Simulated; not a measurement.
**F4H2O2W: density, localisation and related maps**

Input file:

```
crystal:
  periodic: [false, false, false]
  atoms:
    - {symbol: O, position_ang: [-0.840661, -1.459543, 0.089669]}
    - {symbol: W, position_ang: [-0.039114, 0.179597, -0.157302]}
    - {symbol: O, position_ang: [1.167394, -0.029752, 1.217212]}
    - {symbol: F, position_ang: [-1.193469, 0.535029, -1.573404]}
    - {symbol: F, position_ang: [0.667007, 1.860877, -0.529891]}
    - {symbol: F, position_ang: [-1.263501, 1.022187, 0.955627]}
    - {symbol: F, position_ang: [1.153167, -0.514671, -1.399941]}
    - {symbol: H, position_ang: [-1.537458, -2.013474, -0.264442]}
    - {symbol: H, position_ang: [1.886644, 0.419760, 1.662482]}
basis:
  gaussian: {orbitals: def2-TZVPP}
hamiltonian: {xc: pbe0, dispersion: d4}
output: {orbitals: {seedname: orbitals}}
```

Command:

```sh
dft run in.yaml --threads 4 --pin off --events-out ev --progress --plain --max-ram 11315MiB
```

Geometry: PBE0-D4/def2-TZVP; core potentials replace the inner electrons of W.

Method: RKS PBE0-D4/def2-TZVPP.

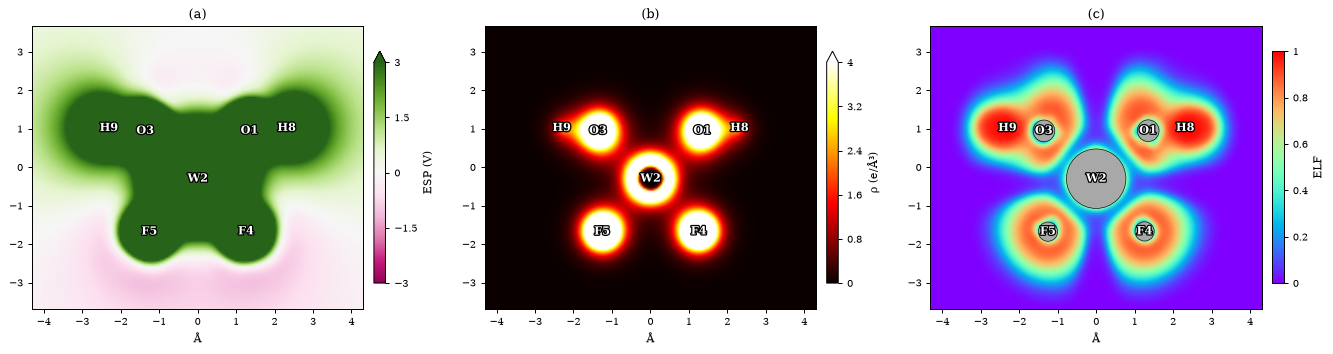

Figure 1. (a) electrostatic potential; (b) electron density; (c) ELF on the plane of atoms O3, W2 and F5. Grey discs cover the atomic cores in the ELF map.

Q: What does the map show?

A: The plane passes through O, W, F and H nuclei. W–O (1.84 Å): the density is about 1.2 e/Å³ at the midpoint; the ELF peaks at about 0.80 in the valence shell of O, 0.5 Å from its nucleus, and drops to about 0.25 between the two atoms. W–F (1.86 Å): ρ at the midpoint is about 1.1 e/Å³; the ELF peaks at about 0.80 in the valence shell of F, 0.5 Å from its nucleus, and drops to about 0.25 between the two atoms. O–H (0.96 Å): the density is about 3.8 e/Å³ at the midpoint; the ELF climbs to about 1 towards the hydrogen, as it does in any bond to H (a covalent bond by its length). In this plane, outside the dense part of the molecule, the potential is most negative (−1.1 V) near F4 and F5.

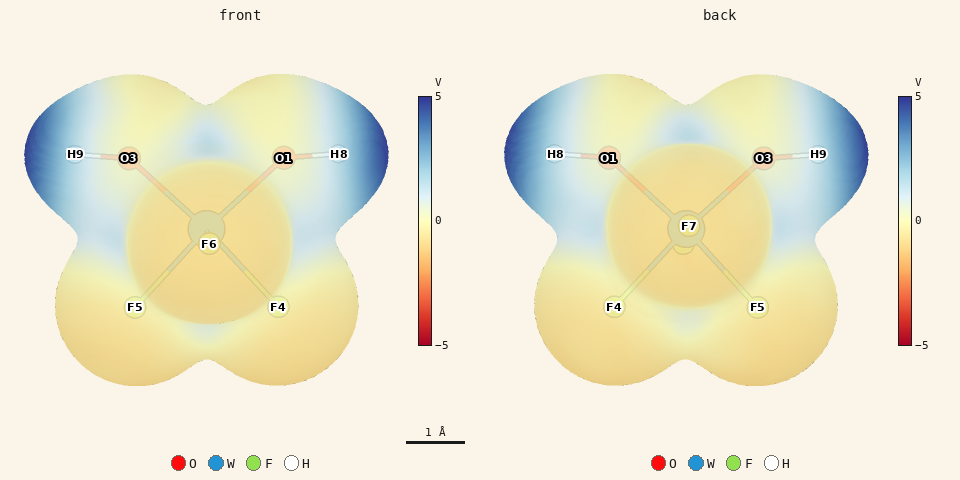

Figure 2. The molecular electrostatic potential painted on the density surface at 0.004 e/bohr³, seen from the front and from behind; red is negative and blue positive.

Q: Describe the electrostatic potential map.

A: The most negative region (about −1.0 V, or −23 kcal/mol for a unit charge) lies over F4 and F5, the most positive (about +4.7 V, or +108 kcal/mol for a unit charge) over H8 and H9.

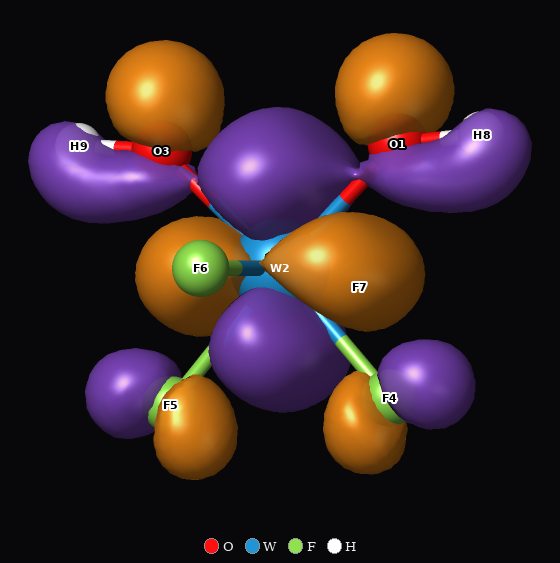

Figure 3. The LUMO at ±0.1 Å⁻³ᐟ² (orange and purple are the two phases), seen at a tilt.

Q: Describe this orbital and give its energy.

A: Its weight (Hirshfeld) is mainly on W2 (about 60 %), O1 (about 10 %), O3 (about 10 %), F4 (about 5 %) and F5 (about 5 %). Its energy is −3.34 eV.

Time and hardware: the PBE0-D4/def2-TZVPP single point behind this (9 atoms in its input) took 4.2 s (wall time) on 4 threads of Arm Neoverse V2. The host was shared, and the program was a development build.
